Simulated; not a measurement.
## Simulated STM of V monolayer on Mo(100), started antiferromagnetic

What would an STM show on V monolayer on Mo(100), started antiferromagnetic at several biases?

Main program and level: unnamed code; plane-wave DFT, PBE, built-in PAW, in the first sound run; inputs show where later runs differ.

## (1) The structure

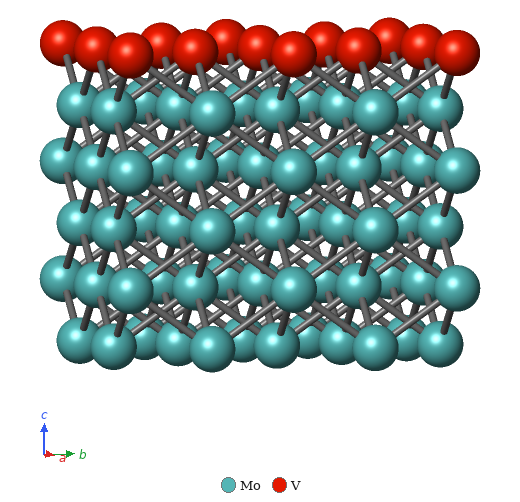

The cell as given, from the side, with the c axis up (molybdenum teal, vanadium red). 2×2×1 cells are drawn. Some periodic images of atoms are drawn too.

The cell holds 12 atoms: 10 Mo and 2 V. Cell: a = 4.455 Å, b = 4.455 Å, c = 24.869 Å, α = 90.0°, β = 90.0°, γ = 90.0°. Vacuum lies along c.

## (2) Relaxing the slab

The structure is relaxed first, because levels and dipoles at a surface follow the positions of the outer atoms.

Input file input.yaml:

```yaml
crystal:
  lattice:
    - [4.4547727215, 0.0, 0.0]
    - [0.0, 4.4547727215, 0.0]
    - [0.0, 0.0, 24.8688636364]
  atoms:
    - { symbol: Mo, position: [0.0, 0.5, 0.3417928589] }
    - { symbol: Mo, position: [0.5, 0.0, 0.3417928589] }
    - { symbol: Mo, position: [0.0, 0.0, 0.4051250651] }
    - { symbol: Mo, position: [0.5, 0.5, 0.4051250651] }
    - { symbol: Mo, position: [0.0, 0.5, 0.4684572713] }
    - { symbol: Mo, position: [0.5, 0.0, 0.4684572713] }
    - { symbol: Mo, position: [0.0, 0.0, 0.5317894775] }
    - { symbol: Mo, position: [0.5, 0.5, 0.5317894775] }
    - { symbol: Mo, position: [0.0, 0.5, 0.5951216837] }
    - { symbol: Mo, position: [0.5, 0.0, 0.5951216837] }
    - { symbol: V, position: [0.0, 0.0, 0.6582071411], spin: 3.0 }
    - { symbol: V, position: [0.5, 0.5, 0.6582071411], spin: -3.0 }
magnetization:
  spin_polarized: true
kpoints:
  mp_grid: { grid: [6, 6, 1] }
hamiltonian:
  xc: pbe
scf:
  occupations: { method: fermi_dirac, width: 0.1 }
  convergence: { dr2_threshold: 1.0e-08 }
efield:
  axis: 3
  dipole_correction: true
  ramp_position: 0.97
  ramp_width: 0.06
relax:
  f_tol: 0.015
  max_steps: 90
  constraints: [{ sites: [0, 1, 2, 3] }]
output:
  write_potential: true
  write_density: true
  volumetric_format: npy
```

Command:

```bash
$ dft run input.yaml --threads 4 --pin off --max-ram 12288MiB --backend cpu --events-out ev --progress --plain --runs-dir out
```

Numbers of over 12 decimals in the logs are rounded to 6 here.

The program printed:

```text
Engine: dft, x86_64-unknown-linux-gnu
Pseudopotentials: kind: paw
Pseudopotential: Mo, paw, valence charge 14, recommended cutoff 420 eV (normal), Mo.paw
Pseudopotential: V, paw, valence charge 13, recommended cutoff 420 eV (normal), V.paw
Functional definition: PBE
  parameter kappa = 0.804
  parameter beta = 0.066725
  exchange = pbe_x(kappa = kappa, mu = beta*pi^2/3)
  correlation = pbe_c(beta = beta)
Crystal: 12 atoms, lattice volume = 493.523 Å³
Basis set: ecut = 420 eV, 9723 PW (Γ), exchange–correlation on 60×60×360 points (8 copies of the dense FFT grid, shifted against one another)
Bands: 104, of which v1, the nominal top of the filled ones, is band 83 counted from 1 (82 counted from 0)
Symmetry: 8 space group operations
k-points: 10 of 36
Non-local potential: Mo, projectors of the file, l = 0: 3, l = 1: 2, l = 2: 2, l = 3: 1
Non-local potential: V, projectors of the file, l = 0: 3, l = 1: 2, l = 2: 3, l = 3: 1
PAW form: soft (Blöchl's): semilocal exchange-correlation on the pseudo side does not see the compensation charge
PAW one-centre angular grid: Mo, 590 points (default); XC on 64 Gauss nodes
PAW one-centre angular grid: V, 590 points (default); XC on 64 Gauss nodes
Initial density: superposition of atomic densities (neutral atoms: chi_scale 0, normalization atom)
Starting moments: Σ|m| = 6 μB on 2 of 12 sites
Initial wavefunctions: pseudopotential atomic-orbital guess
Functional: x = pbe(κ = 0.804, μ = 0.219515), c = pbe(β = 0.066725)
SCF iter   1: F=—  HF=-55385.989260 eV  |F-HF|=—  |Δ(HF+E_count)|=         —  Δρ=3.54e-2 (↑3.54e-2 ↓3.54e-2)  dr2=1.31e2  dr2_m=6.53e-1  M=-0.000 μB ∫|m|=4.952 μB  β_m=0.30  ethr=3.10e-3  p=-0.000 e·Å  D=-4.82e-7 V/Å  ΔV_dip=0.00 eV  dr2_dipole=3.28e1  V_vac-E_F(+/−)=6.26/6.26 eV  ⟨swp⟩=9.4  Hψ=10106  notcnv=0
Mixer restart at iter 1: flushing history
efield: sawtooth ramp at fractional position 0.9700 (set: `efield.ramp_position`, or a place that a band, a saddle search or an elastic batch's reference lends), width 0.0600; the density the first Hamiltonian is built on has a dipole p = -0.000 e·Å; the dipole correction subtracts the counter field D = -4.82e-7 V/Å, which shifts the + side's vacuum level by +0.00 eV against the − side's; the planar-averaged density in the ramp window peaks in size at 3.1e-6 e/Å³
preconditioner: auto → LDOS  [metal: Δε(μ)=0.003 eV  Ē_g=4.443 eV  σ=0.100 eV  W_gap=0.01  n_scr=114 (ndim 8)  ℏωp=14.0 eV  f_vac=0.531  D(μ)=16.36/eV (n_scr^D=122)]
spin=Collinear: LDOS preconditioning applied to the charge; magnetization (m = ρ↑ − ρ↓) channel mixes plain (no charge-response kernel on spin).
SCF iter   2: F=—  HF=-55379.540497 eV  |F-HF|=—  |Δ(HF+E_count)|=    6.45e0  Δρ=2.31e-2 (↑2.30e-2 ↓2.31e-2)  dr2=5.01e1  dr2_m=4.54e-1  M=0.000 μB ∫|m|=4.855 μB  β_m=0.51  ethr=3.10e-3  p=-0.030 e·Å  D=-1.10e-2 V/Å  ΔV_dip=0.27 eV  dr2_dipole=1.13e1  V_vac-E_F(+/−)=5.40/5.12 eV  ⟨swp⟩=4.2  Hψ=4796  notcnv=0
density mixer auto → msr1: a metal under ldos (density of states about μ 2.24 of a free-electron gas's, 114 screened modes)
SCF iter   3: F=—  HF=-55377.034966 eV  |F-HF|=—  |Δ(HF+E_count)|=    2.51e0  Δρ=7.08e-3 (↑7.08e-3 ↓7.07e-3)  dr2=1.12e0  dr2_m=9.92e-2  M=0.001 μB ∫|m|=4.626 μB  β_m=0.65  ethr=3.10e-3  p=-0.052 e·Å  D=-1.90e-2 V/Å  ΔV_dip=0.47 eV  dr2_dipole=5.40e-1  V_vac-E_F(+/−)=3.90/3.42 eV  ⟨swp⟩=4.5  Hψ=4376  notcnv=0
SCF iter   4: F=—  HF=-55377.128983 eV  |F-HF|=—  |Δ(HF+E_count)|=   9.40e-2  Δρ=3.44e-3 (↑3.43e-3 ↓3.44e-3)  dr2=2.14e-1  dr2_m=2.99e-2  M=0.001 μB ∫|m|=4.472 μB  β_m=0.73  ethr=6.76e-4  p=-0.002 e·Å  D=-6.68e-4 V/Å  ΔV_dip=0.02 eV  dr2_dipole=5.87e-5  V_vac-E_F(+/−)=3.90/3.88 eV  ⟨swp⟩=3.5  Hψ=3278  notcnv=0
SCF iter   5: F=—  HF=-55377.243228 eV  |F-HF|=—  |Δ(HF+E_count)|=         —  Δρ=5.59e-3 (↑5.59e-3 ↓5.57e-3)  dr2=1.38e-1  dr2_m=1.31e-1  M=0.000 μB ∫|m|=3.792 μB  β_m=0.73  ethr=1.29e-4  p=0.017 e·Å  D=6.17e-3 V/Å  ΔV_dip=-0.15 eV  dr2_dipole=9.25e-3  V_vac-E_F(+/−)=3.79/3.95 eV  ⟨swp⟩=2.7  Hψ=3258  notcnv=0
SCF iter   6: F=—  HF=-55377.221850 eV  |F-HF|=—  |Δ(HF+E_count)|=   2.14e-2  Δρ=1.64e-3 (↑1.64e-3 ↓1.64e-3)  dr2=5.86e-2  dr2_m=6.93e-3  M=0.001 μB ∫|m|=3.635 μB  β_m=0.84  ethr=8.34e-5  p=0.033 e·Å  D=1.23e-2 V/Å  ΔV_dip=-0.31 eV  dr2_dipole=2.53e-2  V_vac-E_F(+/−)=3.68/3.98 eV  ⟨swp⟩=3.0  Hψ=3291  notcnv=0
SCF iter   7: F=—  HF=-55377.229762 eV  |F-HF|=—  |Δ(HF+E_count)|=   7.91e-3  Δρ=1.98e-3 (↑1.98e-3 ↓1.96e-3)  dr2=2.91e-2  dr2_m=1.39e-2  M=-0.000 μB ∫|m|=3.413 μB  β_m=0.79  ethr=3.53e-5  p=0.031 e·Å  D=1.14e-2 V/Å  ΔV_dip=-0.28 eV  dr2_dipole=1.35e-3  V_vac-E_F(+/−)=3.70/3.98 eV  ⟨swp⟩=2.6  Hψ=3159  notcnv=0
SCF iter   8: F=—  HF=-55377.226137 eV  |F-HF|=—  |Δ(HF+E_count)|=   3.63e-3  Δρ=6.37e-4 (↑6.35e-4 ↓6.37e-4)  dr2=2.38e-3  dr2_m=1.64e-3  M=0.000 μB ∫|m|=3.285 μB  β_m=0.76  ethr=1.75e-5  p=0.030 e·Å  D=1.09e-2 V/Å  ΔV_dip=-0.27 eV  dr2_dipole=7.39e-4  V_vac-E_F(+/−)=3.69/3.96 eV  ⟨swp⟩=2.3  Hψ=2935  notcnv=0
SCF iter   9: F=—  HF=-55377.225959 eV  |F-HF|=—  |Δ(HF+E_count)|=   1.78e-4  Δρ=2.52e-4 (↑2.52e-4 ↓2.51e-4)  dr2=1.26e-3  dr2_m=1.92e-4  M=0.000 μB ∫|m|=3.225 μB  β_m=0.83  ethr=1.43e-6  p=0.030 e·Å  D=1.11e-2 V/Å  ΔV_dip=-0.28 eV  dr2_dipole=1.67e-4  V_vac-E_F(+/−)=3.69/3.97 eV  ⟨swp⟩=3.0  Hψ=3380  notcnv=0
SCF iter  10: F=—  HF=-55377.225954 eV  |F-HF|=—  |Δ(HF+E_count)|=   5.00e-6  Δρ=7.14e-5 (↑7.14e-5 ↓7.00e-5)  dr2=1.48e-4  dr2_m=9.37e-6  M=-0.000 μB ∫|m|=3.195 μB  β_m=0.82  ethr=7.61e-7  p=0.030 e·Å  D=1.10e-2 V/Å  ΔV_dip=-0.27 eV  dr2_dipole=2.54e-6  V_vac-E_F(+/−)=3.70/3.97 eV  ⟨swp⟩=2.0  Hψ=2839  notcnv=0
SCF iter  11: F=—  HF=-55377.225959 eV  |F-HF|=—  |Δ(HF+E_count)|=   5.40e-6  Δρ=3.12e-5 (↑3.12e-5 ↓3.10e-5)  dr2=1.51e-5  dr2_m=2.37e-6  M=-0.000 μB ∫|m|=3.189 μB  β_m=0.77  ethr=8.89e-8  p=0.029 e·Å  D=1.06e-2 V/Å  ΔV_dip=-0.26 eV  dr2_dipole=2.57e-6  V_vac-E_F(+/−)=3.71/3.97 eV  ⟨swp⟩=2.6  Hψ=3789  notcnv=0
SCF iter  12: F=—  HF=-55377.225959 eV  |F-HF|=—  |Δ(HF+E_count)|=   1.26e-7  Δρ=9.67e-6 (↑9.40e-6 ↓9.67e-6)  dr2=2.14e-6  dr2_m=1.71e-7  M=-0.000 μB ∫|m|=3.190 μB  β_m=0.82  ethr=9.09e-9  p=0.028 e·Å  D=1.04e-2 V/Å  ΔV_dip=-0.26 eV  dr2_dipole=1.07e-9  V_vac-E_F(+/−)=3.71/3.97 eV  ⟨swp⟩=3.1  Hψ=4153  notcnv=0
SCF iter  13: F=—  HF=-55377.225960 eV  |F-HF|=—  |Δ(HF+E_count)|=   9.90e-7  Δρ=4.32e-6 (↑4.32e-6 ↓4.01e-6)  dr2=5.23e-7  dr2_m=1.20e-8  M=-0.000 μB ∫|m|=3.189 μB  β_m=0.76  ethr=1.29e-9  p=0.028 e·Å  D=1.04e-2 V/Å  ΔV_dip=-0.26 eV  dr2_dipole=1.99e-8  V_vac-E_F(+/−)=3.71/3.97 eV  ⟨swp⟩=2.9  Hψ=4078  notcnv=0
[...]
spin=Collinear: LDOS preconditioning applied to the charge; magnetization (m = ρ↑ − ρ↓) channel mixes plain (no charge-response kernel on spin).
SCF iter   2: F=—  HF=-55377.759243 eV  |F-HF|=—  |Δ(HF+E_count)|=   2.20e-4  Δρ=5.46e-5 (↑5.46e-5 ↓4.50e-5)  dr2=3.52e-5  dr2_m=4.15e-6  M=2.618 μB ∫|m|=3.848 μB  β_m=0.34  ethr=4.83e-8  p=0.041 e·Å  D=1.52e-2 V/Å  ΔV_dip=-0.38 eV  dr2_dipole=5.46e-7  V_vac-E_F(+/−)=3.57/3.95 eV  ⟨swp⟩=2.0  Hψ=3733  notcnv=0
density mixer auto → msr1: a metal under ldos (density of states about μ 2.16 of a free-electron gas's, 114 screened modes)
SCF iter   3: F=—  HF=-55377.759237 eV  |F-HF|=—  |Δ(HF+E_count)|=   5.94e-6  Δρ=3.01e-5 (↑3.01e-5 ↓2.83e-5)  dr2=1.13e-5  dr2_m=1.50e-6  M=2.618 μB ∫|m|=3.849 μB  β_m=0.60  ethr=2.12e-8  p=0.041 e·Å  D=1.52e-2 V/Å  ΔV_dip=-0.38 eV  dr2_dipole=2.31e-7  V_vac-E_F(+/−)=3.57/3.95 eV  ⟨swp⟩=1.9  Hψ=2160  notcnv=0
SCF iter   4: F=—  HF=-55377.759238 eV  |F-HF|=—  |Δ(HF+E_count)|=   5.95e-7  Δρ=6.61e-6 (↑5.43e-6 ↓6.61e-6)  dr2=3.84e-7  dr2_m=7.70e-8  M=2.617 μB ∫|m|=3.847 μB  β_m=0.76  ethr=6.81e-9  p=0.042 e·Å  D=1.52e-2 V/Å  ΔV_dip=-0.38 eV  dr2_dipole=5.59e-8  V_vac-E_F(+/−)=3.57/3.95 eV  ⟨swp⟩=1.9  Hψ=2455  notcnv=0
SCF iter   5: F=—  HF=-55377.759238 eV  |F-HF|=—  |Δ(HF+E_count)|=   3.19e-7  Δρ=3.80e-6 (↑3.80e-6 ↓2.92e-6)  dr2=1.88e-7  dr2_m=3.59e-8  M=2.616 μB ∫|m|=3.847 μB  β_m=0.81  ethr=2.31e-10  p=0.042 e·Å  D=1.52e-2 V/Å  ΔV_dip=-0.38 eV  dr2_dipole=1.30e-8  V_vac-E_F(+/−)=3.57/3.95 eV  ⟨swp⟩=2.6  Hψ=3500  notcnv=0
SCF iter   6: F=—  HF=-55377.759238 eV  |F-HF|=—  |Δ(HF+E_count)|=   5.71e-8  Δρ=1.71e-6 (↑1.71e-6 ↓1.33e-6)  dr2=1.02e-8  dr2_m=9.49e-9  M=2.616 μB ∫|m|=3.847 μB  β_m=0.91  ethr=1.13e-10  p=0.042 e·Å  D=1.53e-2 V/Å  ΔV_dip=-0.38 eV  dr2_dipole=3.12e-9  V_vac-E_F(+/−)=3.57/3.95 eV  ⟨swp⟩=2.0  Hψ=2778  notcnv=0
SCF iter   7: F=—  HF=-55377.759238 eV  |F-HF|=—  |Δ(HF+E_count)|=   5.72e-9  Δρ=6.30e-7 (↑3.22e-7 ↓6.30e-7)  dr2=7.35e-9  dr2_m=4.44e-10  M=2.616 μB ∫|m|=3.847 μB  β_m=0.83  ethr=6.15e-12  p=0.042 e·Å  D=1.53e-2 V/Å  ΔV_dip=-0.38 eV  dr2_dipole=1.05e-9  V_vac-E_F(+/−)=3.57/3.95 eV  ⟨swp⟩=3.2  Hψ=4534  notcnv=0
SCF iter   8: F=-55377.759238 eV  HF=-55377.759238 eV  |F-HF|=4.71e-9  |Δ(HF+E_count)|=  8.00e-11  Δρ=2.81e-7 (↑2.64e-7 ↓2.81e-7)  dr2=4.19e-9  dr2_m=1.15e-10  M=2.616 μB ∫|m|=3.847 μB  ethr=4.43e-12  p=0.042 e·Å  D=1.53e-2 V/Å  ΔV_dip=-0.38 eV  dr2_dipole=8.74e-10  V_vac-E_F(+/−)=3.57/3.95 eV  ⟨swp⟩=6.0  Hψ=12097  notcnv=0
the starting moments were not kept: 1 of 2 ended reversed and 1 kept their direction, counting a site from 0.1 μB. The largest reversed, site 11 (counted from 0, in the order of the report's site_moments_mub), started with -3.0 μB and closes at +1.2e0 μB in its sphere. The starting moments cancel, and the net magnetisation is 2.7e0 μB in size, over 0.1 of its absolute magnetisation of 3.8e0 μB.
SCF 6 converged in 8 iterations: F = -55377.759238 eV  dr2 = 4.19e-9
relax step   6: F+E_penalty+E_count = -55377.75923831 eV  Δ(F+E_penalty+E_count) = -7.995e-5 eV  max|allowed force component| = 1.401e-3 eV/Å  Δτ_max = 0.0016 Å  (8 SCF iters, accepted)
NSCF: frozen V_eff on 10 k-points
the band table was solved once a step of the walk had ended and its energy, with any forces and stress, was formed, with the checks that follow a solve (8930 applications of the Hamiltonian). They found nothing against the state; the energy, forces and stress were not computed again (output.eigenvalues in the input reference)
WARN: The output density's exchange-correlation potential varies sharply where the density is thin. Do not read a vacuum level from v_tot or v_xc, or from such a field of the output density. On a cell that repeats whose density bears no net charge and no dipole along the vacuum's axis use v_es (v_loc + v_h of the components); under efield.dipole_correction with no amplitude use v_es + v_field, which holds any externa [...]
SCF converged after 8 iterations
Magnetization: 2.6161 μB (84.3080 up, 81.6920 down)
Absolute magnetization: 3.8490 μB (∫|ρ↑−ρ↓|, with the PAW one-centre terms)
Spin contamination: 0.4809 ħ² per cell (⟨S²⟩ above its minimum at these occupations)
Per-site moments (μB) at R_I (Å): [(-0.00633404, 1.125292), (-0.00633404, 1.125292), (0.0068365, 1.122775), (0.00683648, 1.122775), (0.025340, 1.122775), (0.025340, 1.122775), (0.049634, 1.127384), (0.049634, 1.127384), (-0.207495, 1.074800), (-0.207495, 1.074800), (1.228823, 1.074800), (1.228822, 1.074800)]
Free energy (F): -55377.759238 eV
Harris-Foulkes:  -55377.759238 eV  (|F-HF|=4.71e-9)
Internal energy: -55377.342942 eV  (E = F + TS)
E sigma→0 (E₀):  -55377.551090 eV
Entropy (-TS):   -0.416296 eV (-34.691 meV/atom)
Fermi energy:    5.286423 eV
Dipole field:    D = 0.015233 V/Å  (p = 0.041547 e·Å, saw-weighted, corrected)
Work function:   Φ+ = 3.5708 eV   Φ− = 3.9496 eV
Levels:          The Fermi level and band energies are counted from a zero that moves with the ramp; work functions are not
--- Per-component energies (eV) ---
  E_band       = -3309.790877
  E_kinetic    = 5065.287649
  E_local      = -216548.377475  (includes V_loc(G=0)·N_el)
  E_nonlocal   = 1346.634777
  E_hartree    = 105635.764949
  E_xc         = -2084.526828
  E_vxc        = -2605.459351  (∫ρ·V_xc dr)
  E_paw        = -34241.250710  (= ΣΔE_a)
  E_vpaw       = -1839.600152  (= ΣTr[D̂ρ^β])
  E_aug_tail   = 0.000971  (compensation charges beyond the density's cutoff)
  E_efield     = 0.000316  (sawtooth field / dipole correction)
  E_vefield    = 0.182878  (∫n·V_field dr)
  E_ewald      = 85449.123408
  E_smearing   = -0.416296  (= −TS)
  E_closure    = -0.000000  (closes the sum)
  Σ components = -55377.759238   (vs F -55377.759238, Δ=0.00e0)
--- Forces (eV/Å), atoms counted from 1 ---
  atom   1  Mo     0.00000000     0.00000000     1.39702606
  atom   2  Mo     0.00000000     0.00000000     1.39702606
  atom   3  Mo     0.00000000     0.00000000    -1.39749126
  atom   4  Mo     0.00000000     0.00000000    -1.39749109
  atom   5  Mo    -0.00000000     0.00000000     0.00140131
  atom   6  Mo     0.00000000     0.00000000     0.00140131
  atom   7  Mo    -0.00000000     0.00000000    -0.00099313
  atom   8  Mo    -0.00000000     0.00000000    -0.00099408
  atom   9  Mo    -0.00000000     0.00000000    -0.00074006
  atom  10  Mo     0.00000000     0.00000000    -0.00074006
  atom  11  V      0.00000000     0.00000000     0.00081717
  atom  12  V      0.00000000     0.00000000     0.00080638
  max |Σ_I F_I| component: 2.86e-5 eV/Å
--- Band table (eV; the first three rows and the last of 20) ---
  k-point 0 ↑: bands = [... 79 lower, 4.9101, 5.0706, 5.1038, 5.1038, 5.2571, 5.5745, 5.5745, 5.7260, ... 17 higher]
  k-point 1 ↑: bands = [... 79 lower, 4.7261, 4.9615, 4.9691, 5.1957, 5.2932, 5.6084, 5.7190, 5.9148, ... 17 higher]
  k-point 2 ↑: bands = [... 79 lower, 4.8581, 4.8648, 4.9980, 5.0154, 5.1834, 5.2653, 5.4776, 5.5817, ... 17 higher]
  k-point 9 ↓: bands = [... 79 lower, 4.8942, 5.2585, 5.2585, 5.5175, 5.5175, 5.8265, 5.8265, 6.2410, ... 17 higher]
--- Relaxed structure (6 steps of the walk, 6 accepted, 0 SCFs on fresh bases) ---
  F+E_penalty+E_count = -55377.75923831 eV   max|allowed force component| = 1.401e-3 eV/Å
  atoms:
    - { symbol: Mo, position: [0.0, 0.5, 0.341793] }
    - { symbol: Mo, position: [0.5, 0.0, 0.341793] }
    - { symbol: Mo, position: [0.0, 0.0, 0.4051250651] }
    - { symbol: Mo, position: [0.5, 0.5, 0.4051250651] }
    - { symbol: Mo, position: [0, 0.5, 0.468031] }
    - { symbol: Mo, position: [0.5, 0.0, 0.468031] }
    - { symbol: Mo, position: [0, 0.0, 0.531716] }
    - { symbol: Mo, position: [0.5, 0.5, 0.531716] }
    - { symbol: Mo, position: [0, 0.5, 0.596275] }
    - { symbol: Mo, position: [0.5, 0.0, 0.596275] }
    - { symbol: V, position: [0, 0.0, 0.650638] }
    - { symbol: V, position: [0.5, 0.5, 0.650638] }
```

The job ended after 3.5 min (4 threads of Intel Xeon Platinum 8259CL at 2.50GHz (Skylake/Cascade Lake), shared host; peak memory 1.8 GiB).

Step by step:

```
step  energy less that of the first step (eV)  largest force component (eV/Å)
   1                                   0.0000                          1.4587
   2                                  -0.4494                          0.6160
   3                                  -0.5099                          0.1706
   4                                  -0.5319                          0.0993
   5                                  -0.5332                          0.0241
   6                                  -0.5333                          0.0014
```

The run keeps the 8 symmetry operations that it works with, so distortions that break them were not tested.

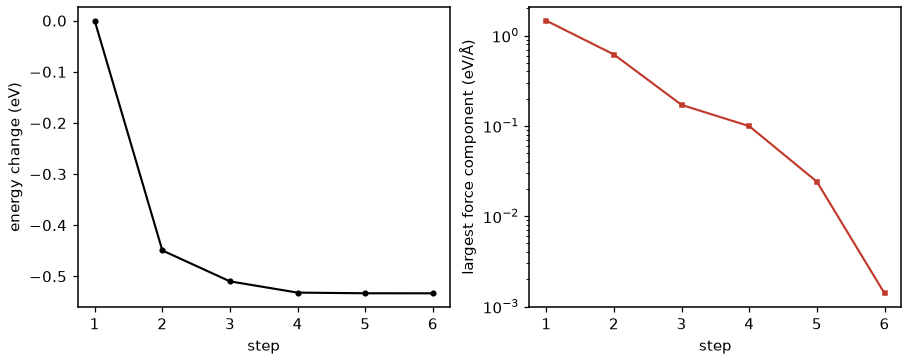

Energy and largest force along the relaxation.

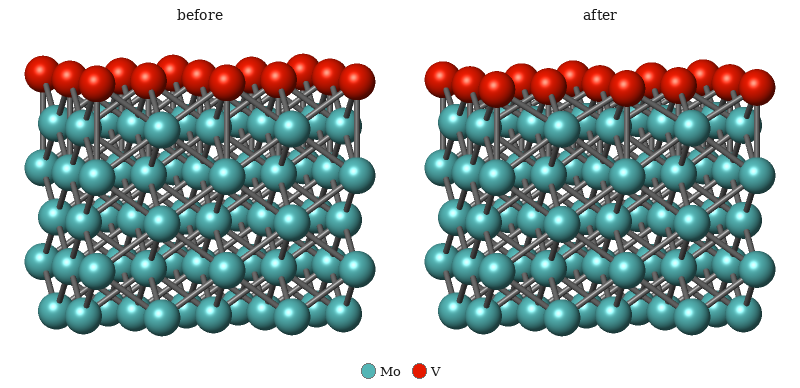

The structure before and after the relaxation, drawn at the same scale.

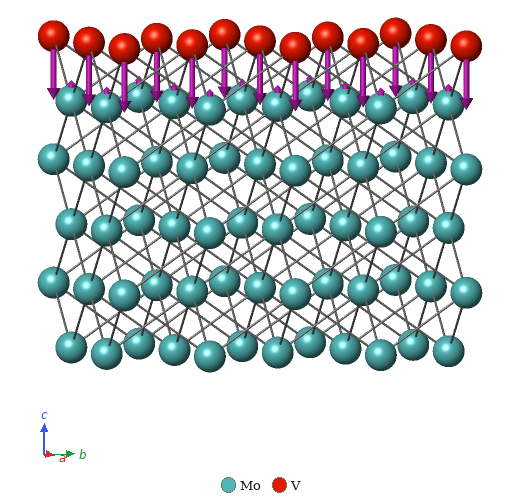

Displacements in the relaxation, exaggerated; the longest in the cell stands for 0.19 Å. 2×2×1 cells are drawn. Some periodic images of atoms are drawn too.

The atoms that moved most (Å):

```
atom     dx     dy      dz  length
 V11  0.000  0.000  -0.188   0.188
 V12  0.000  0.000  -0.188   0.188
 Mo9  0.000  0.000   0.029   0.029
Mo10  0.000  0.000   0.029   0.029
 Mo6  0.000  0.000  -0.011   0.011
 Mo5  0.000  0.000  -0.011   0.011
```

This step gave:

| Quantity | Value |
| --- | --- |
| energy at zero smearing | -55377.5511 eV |
| total moment | 2.616 μB |
| work function, upper face | 3.571 eV |
| work function, lower face | 3.950 eV |
| dipole along the normal | 0.04155 e·Å |
| step between the vacuum levels | -0.3788 eV |

Site moment by atom:

```
atom  site moment (μB)
 Mo1             -0.01
 Mo2             -0.01
 Mo3              0.01
 Mo4              0.01
 Mo5              0.03
 Mo6              0.03
 Mo7              0.05
 Mo8              0.05
 Mo9             -0.21
Mo10             -0.21
 V11              1.23
 V12              1.23
```

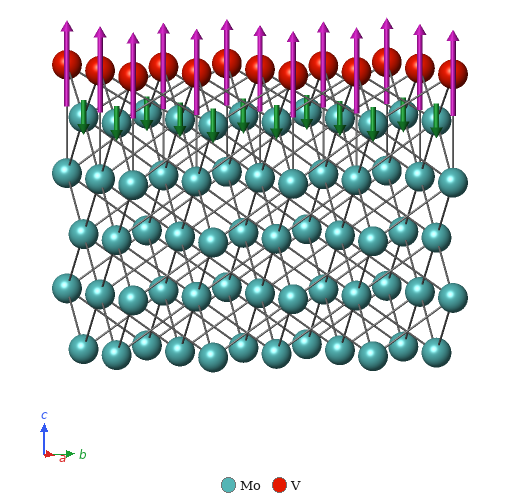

Site moment as arrows, the longest 1.23 μB. Up and down stand for the sign. Arrows give size and sign along the axis of quantisation, drawn up and down the page. Each arrow also spans its atom, so small moments look longer than they are. The two directions have two colours. 2×2×1 cells are drawn. Some periodic images of atoms are drawn too.

The relaxation took 6 steps and lowered the energy by 0.53 eV; the largest force on the free atoms ends at 0.0014 eV/Å.

The work function of the upper face is 3.57 eV.

(Part 1 of 4 ends here.)

[Logs are printed without paths, hosts, clocks, repeated set-up lines and the standing remarks that a program may print on its own settings, such as how far it seeks lower states.]

[Hosts, paths, dates, database ids (printed as entryN), source tags and the programs' standing remarks are cut or masked in the printed files.]
